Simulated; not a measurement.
# Layer-resolved density of states of two layers of 1T-SbSI

The density of states of two layers of 1T-SbSI, projected onto the atoms of each layer (PBE-D4, 18 × 18 k-points in the plane). Symbols along the top name the layers, the dashed line is the valence edge. The brightest or darkest 1 % of values share one colour.

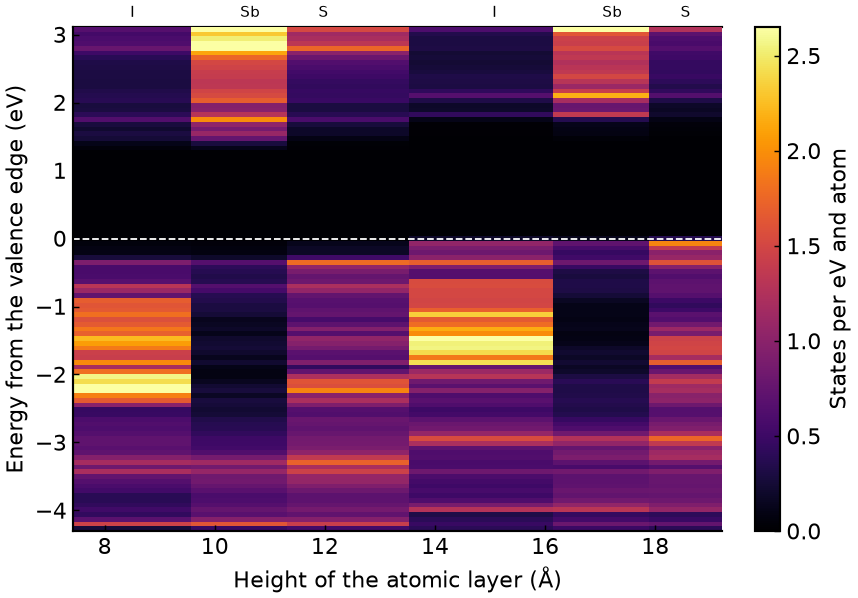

On this mesh of k-points the gap is 1.28 eV, and no layer has states in it. In the top 1 eV of the valence band the I layer at 15.1 Å has the most states per atom (1.13 per eV), in the lowest 1 eV of the conduction band the Sb layer at 10.6 Å (1.02). Only some of the empty bands were computed, so the map stops below the last of them and may lack states near its top. Spin–orbit coupling is left out. The sheet is a model: the run doesn't tell whether it can be made.

Cost of the run (SCF and DOS, PBE-D4, SbSI, 6 atoms, k-mesh 18×18×1, cutoff 420 eV): 23 s of wall time on 4 threads of Arm Neoverse V2, shared host.
